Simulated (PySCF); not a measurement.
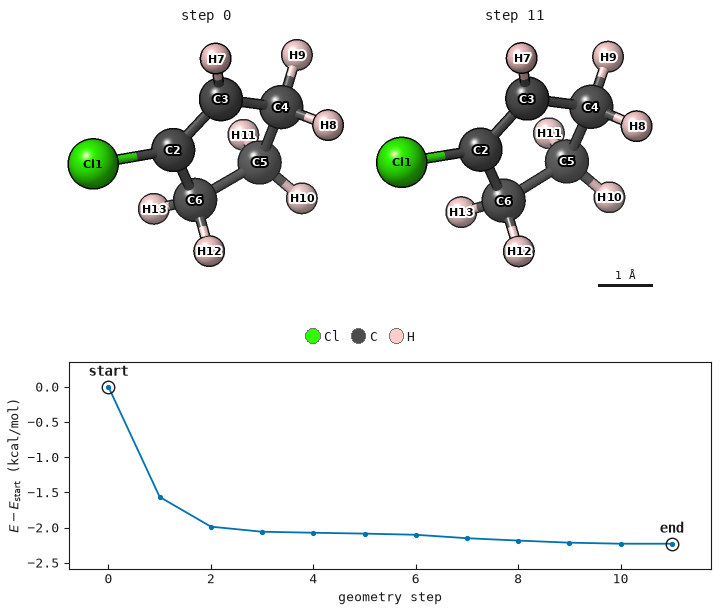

First and last geometry of a relaxation of C₅H₇Cl, with the history of the run. The picture is a ball-and-stick view, seen from a free direction.

The start comes from GFN2-xTB. Its atoms were then displaced at random by about 0.01 Å.

Method: PySCF, PBE0-D3(BJ)/def2-TZVP geometry optimisation, gas phase. 

Read the history and describe the run.

Answer. It converged. The atom that moves furthest after the best rigid fit is H9 (0.072 Å). Largest moves by element: H 0.072 Å, C 0.039 Å, Cl 0.031 Å. Near-neighbour distances that change, for instance: C3–C4 1.461 → 1.499 Å, C4–H9 1.129 → 1.093 Å, C5–H10 1.074 → 1.090 Å, C5–H11 1.106 → 1.092 Å. Among the angles between lasting bonds that change: C3–C4–C5 106.6° → 103.4°. Over 11 geometry steps the energy falls by 2.23 kcal/mol. Cost: 8.6 min on 1 thread of Intel(R) Xeon(R) Platinum 8259CL CPU @ 2.50GHz, with other jobs on the host.
